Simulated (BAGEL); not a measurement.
**CH6AlAs (SMILES C[AsH][AlH2]): RI-MP2/6-31G(d) (density fitting with qzvpp-jkfit, spherical functions)**

Aim: the energy change on altering one bond length of CH6AlAs at RI-MP2/6-31G* (density fitting with qzvpp-jkfit, spherical functions), from 2 runs. 

The calculation is run with BAGEL 1.2.2.

1 further run of the same task is left out (set aside as unsound or not needed).

### Step 1. The structure to begin with

CH6AlAs: 9 atoms, total charge 0, spin state singlet. SMILES: `C[AsH][AlH2]`. Geometry: relaxed at PBE0-D4/def2-TZVP.

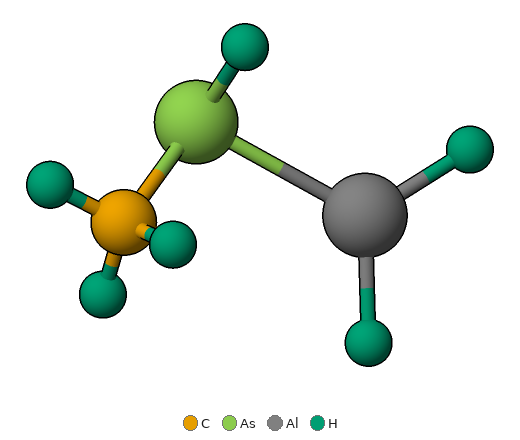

Viewed from a chosen angle; carbon amber, arsenic green, aluminium grey, hydrogen teal.

### Step 2. The energy at RI-MP2/6-31G(d) (density fitting with qzvpp-jkfit, spherical functions)

Contents of input.json:

```json
{ "bagel" : [

{
  "title" : "molecule",
  "basis" : "6-31gs.json",
  "df_basis" : "qzvpp-jkfit",
  "angstrom" : true,
  "geometry" : [
    { "atom" : "C", "xyz" : [   -0.476000,    1.159700,   -0.848800 ] },
    { "atom" : "As", "xyz" : [    0.508200,   -0.554800,   -1.021900 ] },
    { "atom" : "Al", "xyz" : [    0.155300,   -1.450100,    1.201600 ] },
    { "atom" : "H", "xyz" : [   -0.278300,    1.758200,   -1.737700 ] },
    { "atom" : "H", "xyz" : [   -1.541200,    0.931500,   -0.812600 ] },
    { "atom" : "H", "xyz" : [   -0.203000,    1.727200,    0.038100 ] },
    { "atom" : "H", "xyz" : [    1.894100,   -0.044000,   -0.644900 ] },
    { "atom" : "H", "xyz" : [    1.212900,   -2.461900,    1.818100 ] },
    { "atom" : "H", "xyz" : [   -1.183400,   -1.112000,    1.991000 ] }
  ]
},
{ "title" : "hf" },
{ "title" : "mp2", "ncore" : 15 }

]}
```

The basis set 6-31G* is read from a file made from the Basis Set Exchange's data (not shown).

Launch:

```console
$ BAGEL_NUM_THREADS=1 BAGEL input.json > input.out
```

Output:

```text
* using 1 threads per process

  ===============================================================
  ===============================================================

  *** Geometry ***

  { "atom" : "C", "xyz" : [     -0.899510,      2.191515,     -1.604000 ] },
  { "atom" : "As", "xyz" : [      0.960359,     -1.048420,     -1.931111 ] },
  { "atom" : "Al", "xyz" : [      0.293474,     -2.740292,      2.270695 ] },
  { "atom" : "H", "xyz" : [     -0.525911,      3.322516,     -3.283777 ] },
  { "atom" : "H", "xyz" : [     -2.912446,      1.760280,     -1.535591 ] },
  { "atom" : "H", "xyz" : [     -0.383614,      3.263935,      0.071999 ] },
  { "atom" : "H", "xyz" : [      3.579330,     -0.083148,     -1.218684 ] },
  { "atom" : "H", "xyz" : [      2.292049,     -4.652317,      3.435711 ] },
  { "atom" : "H", "xyz" : [     -2.236302,     -2.101375,      3.762445 ] },

  Number of auxiliary basis functions:      577

  Since a DF basis is specified, we compute 2- and 3-index integrals:
    o Being stored without compression. Storage requirement is 0.027 GB

  Number of basis functions:       76
  Number of electrons      :       58

    * METHOD: MOLECULE                             0.38

  *** RHF ***

  === Nuclear Repulsion ===
   231.1797221086

      * DIIS with orbital gradients will be used.

  === RHF iteration (6-31gs.json) ===
      0      -2517.08492578          0.01054853           0.09
      1      -2517.14461974          0.00431103           0.09
      2      -2517.15350343          0.00130200           0.09
      3      -2517.15466236          0.00016762           0.09
      4      -2517.15469612          0.00005553           0.09
      5      -2517.15470077          0.00001731           0.09
      6      -2517.15470115          0.00000581           0.09
      7      -2517.15470119          0.00000176           0.09
      8      -2517.15470120          0.00000040           0.09
      9      -2517.15470120          0.00000015           0.09
     10      -2517.15470120          0.00000006           0.09
     11      -2517.15470120          0.00000002           0.09
     12      -2517.15470120          0.00000001           0.09
    * SCF iteration converged.

    * Permanent dipole moment:
           (    0.123896,    -0.372786,    -0.304408) a.u.

    * METHOD: HF                                   1.38

  *** RHF ***

  === Nuclear Repulsion ===
   231.1797221086

      * DIIS with orbital gradients will be used.

  === RHF iteration (6-31gs.json) ===
      0      -2517.15470120          0.00000000           0.09
    * SCF iteration converged.

    * Permanent dipole moment:
           (    0.123896,    -0.372786,    -0.304409) a.u.

  === DF-MP2 calculation ===

    * freezing 15 orbitals
    * 3-index integral transformation done
    * assembly done

      MP2 correlation energy:   -0.4360455465      0.04

      MP2 total energy:       -2517.5907467467

    * METHOD: MP2                                  0.23

  ===============================================================
```

Run time: 2.1 s. Hardware: 1 thread of Arm Neoverse V1, shared host; peak memory 0.14 GiB.

### Step 3. The distorted shape

Contents of input.json:

```json
{ "bagel": [

{
  "title": "molecule",
  "basis": "6-31gs.json",
  "df_basis": "qzvpp-jkfit",
  "angstrom": true,
  "geometry": [
    { "atom": "C", "xyz": [      -0.516950,       1.074575,      -0.981835 ] },
    { "atom": "As", "xyz": [       0.467250,      -0.639925,      -1.154935 ] },
    { "atom": "Al", "xyz": [       0.114350,      -1.535225,       1.068565 ] },
    { "atom": "H", "xyz": [      -0.319250,       1.673075,      -1.870735 ] },
    { "atom": "H", "xyz": [      -1.582150,       0.846375,      -0.945635 ] },
    { "atom": "H", "xyz": [      -0.203000,       1.727200,       0.038100 ] },
    { "atom": "H", "xyz": [       1.853150,      -0.129125,      -0.777935 ] },
    { "atom": "H", "xyz": [       1.171950,      -2.547025,       1.685065 ] },
    { "atom": "H", "xyz": [      -1.224350,      -1.197125,       1.857965 ] }
  ]
},

{
  "title": "hf"
},

{
  "title": "mp2",
  "ncore": 15
}

]}
```

The basis set 6-31G* is read from a file made from the Basis Set Exchange's data (not shown).

Launch:

```console
$ BAGEL_NUM_THREADS=1 BAGEL input.json > input.out
```

Output:

```text
* using 1 threads per process

  ===============================================================
  ===============================================================

  *** Geometry ***

  { "atom" : "C", "xyz" : [     -0.976894,      2.030652,     -1.855399 ] },
  { "atom" : "As", "xyz" : [      0.882975,     -1.209283,     -2.182511 ] },
  { "atom" : "Al", "xyz" : [      0.216090,     -2.901155,      2.019295 ] },
  { "atom" : "H", "xyz" : [     -0.603295,      3.161654,     -3.535177 ] },
  { "atom" : "H", "xyz" : [     -2.989830,      1.599417,     -1.786991 ] },
  { "atom" : "H", "xyz" : [     -0.383614,      3.263935,      0.071999 ] },
  { "atom" : "H", "xyz" : [      3.501946,     -0.244011,     -1.470084 ] },
  { "atom" : "H", "xyz" : [      2.214665,     -4.813180,      3.184311 ] },
  { "atom" : "H", "xyz" : [     -2.313686,     -2.262238,      3.511045 ] },

  Number of auxiliary basis functions:      577

  Since a DF basis is specified, we compute 2- and 3-index integrals:
    o Being stored without compression. Storage requirement is 0.027 GB

  Number of basis functions:       76
  Number of electrons      :       58

    * METHOD: MOLECULE                             0.38

  *** RHF ***

  === Nuclear Repulsion ===
   230.4407491664

      * DIIS with orbital gradients will be used.

  === RHF iteration (6-31gs.json) ===
      0      -2517.07237164          0.01032485           0.09
      1      -2517.13029119          0.00424887           0.09
      2      -2517.13895289          0.00135815           0.09
      3      -2517.14016459          0.00017107           0.09
      4      -2517.14020151          0.00005420           0.09
      5      -2517.14020677          0.00001534           0.09
      6      -2517.14020714          0.00000562           0.09
      7      -2517.14020718          0.00000210           0.09
      8      -2517.14020718          0.00000052           0.09
      9      -2517.14020718          0.00000019           0.09
     10      -2517.14020718          0.00000006           0.09
     11      -2517.14020718          0.00000002           0.09
     12      -2517.14020718          0.00000001           0.09
    * SCF iteration converged.

    * Permanent dipole moment:
           (    0.121377,    -0.314768,    -0.275332) a.u.

    * METHOD: HF                                   1.40

  *** RHF ***

  === Nuclear Repulsion ===
   230.4407491664

      * DIIS with orbital gradients will be used.

  === RHF iteration (6-31gs.json) ===
      0      -2517.14020718          0.00000000           0.09
    * SCF iteration converged.

    * Permanent dipole moment:
           (    0.121377,    -0.314769,    -0.275332) a.u.

  === DF-MP2 calculation ===

    * freezing 15 orbitals
    * 3-index integral transformation done
    * assembly done

      MP2 correlation energy:   -0.4380204638      0.04

      MP2 total energy:       -2517.5782276465

    * METHOD: MP2                                  0.23

  ===============================================================
```

Wall time 2.1 s (1 thread of Arm Neoverse V1, shared host); peak memory 0.14 GiB.

### Step 4. Summary of results

At RI-MP2/6-31G* (density fitting with qzvpp-jkfit, spherical functions), 15 core orbitals frozen:

| quantity | value |
| --- | --- |
| first shape: total energy | -2517.59075 Eh |
| first shape: correlation energy (15 core orbitals frozen) | -436.0 mEh |
| distorted shape: total energy | -2517.57823 Eh |
| distorted shape: correlation energy (15 core orbitals frozen) | -438.0 mEh |
| energy change with the C1–H6 bond stretched from 1.088 to 1.251 Å | 0.341 eV |

With the C1–H6 bond stretched from 1.088 to 1.251 Å the energy rises by 0.34 eV (7.9 kcal/mol). The first shape isn't relaxed at this level, so the change isn't measured from a minimum.
